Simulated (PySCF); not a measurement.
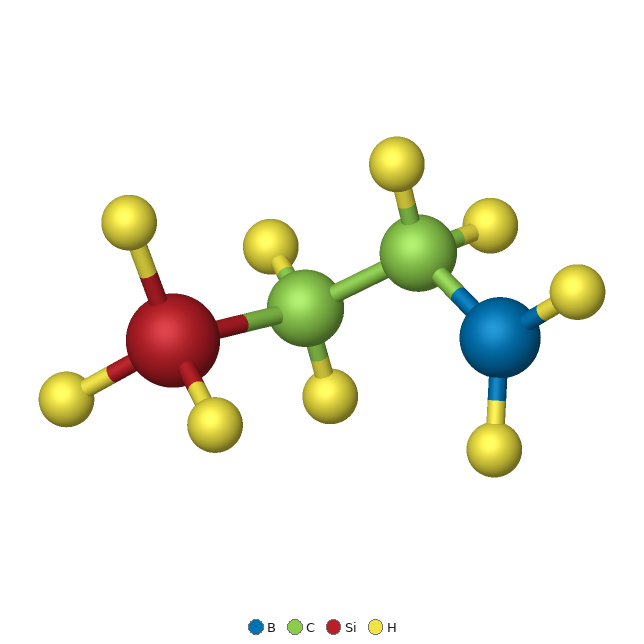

Source: calculation with PySCF.

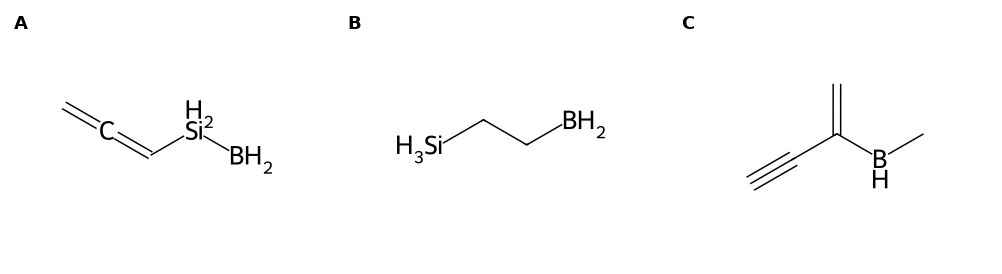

> Which structural formula matches the 3D model?

B, `BCC[SiH3]`.

Cost: 3 timed runs behind this (inputs of 12 to 13 atoms) needed 22 to 54 s of wall time each, on one thread of Arm Neoverse V1. The hosts were shared with other jobs, which can slow a run.
